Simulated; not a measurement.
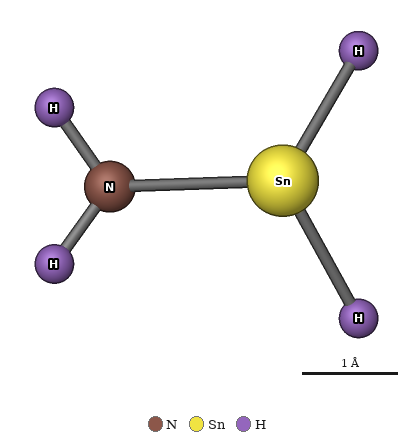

Figure 1. The structure (ball-and-stick view, seen on its broad side). Sticks mark near contacts. Bond lengths as drawn: H–N 1.02 Å, H–Sn 1.75 Å and N–Sn 2.08 Å.

**Single-point calculation of SnNH4**

The run: single-point calculation of SnNH4, multiplicity 2. Method and program: HF/def2-TZVP, UHF, core potentials def2-TZVP.

The geometry was optimised with B3LYP/def2-SVP.

**Input file**
```yaml
basis:
  gaussian: {orbitals: def2-TZVP}
crystal:
  periodic: [false, false, false]
  atoms:
    - {symbol: N, position_ang: [-0.908094, 0.426182, -0.895799]}
    - {symbol: Sn, position_ang: [0.558908, -0.096204, 0.482020]}
    - {symbol: H, position_ang: [-1.872224, 0.308872, -0.580583]}
    - {symbol: H, position_ang: [-0.826070, -0.010070, -1.815377]}
    - {symbol: H, position_ang: [0.235470, 0.991383, 1.813582]}
    - {symbol: H, position_ang: [2.026810, 0.445437, -0.300542]}
magnetization: {spin_polarized: true, initial_magnetization: 1}
hamiltonian: {xc: hf}
```

Launched with:
```bash
dft run job.yaml --threads 1 --pin off --max-ram 3480MiB --events-out events.jsonl --progress --plain --runs-dir runs
```

**Output**
```
Functional definition: HF
  name "HF"
  exchange = exact_x
  correlation = 0
886 factors; their error is unknown
mean field evaluation 1: about -7346.7789 eV, gradient 2.6e1 eV
mean field evaluation 2: about -7348.4060 eV, gradient 1.8e1 eV
mean field evaluation 4: about -7349.8644 eV, gradient 5.9e-1 eV
mean field evaluation 8: about -7349.8734 eV, gradient 1.2e-1 eV
mean field evaluation 16: about -7347.1190 eV, gradient 2.5e1 eV
mean field -7350.20222780 eV, -270.1149497257 hartree, gradient 2.3e-5 eV, S^2 0.763588; 0 other end points of the search recorded, 0 dependent functions left out
reference -7350.20222780 eV, -270.1149497257 hartree; 17, 16 occupied and 88, 89 virtual orbitals, 886 factors
Total energy: -7350.20222780 eV, -270.1149497257 hartree
```

**Key numbers**

- outcome: converged
- total energy: −270.114950 hartree
- basis functions: 105
- ⟨S²⟩: 0.764
- SCF solution under orbital rotations: stable
- hardware: 1 thread of Arm Neoverse V1, 112 GiB of memory available, shared host
- wall time: 1.7 s
- peak memory: 0.17 GiB
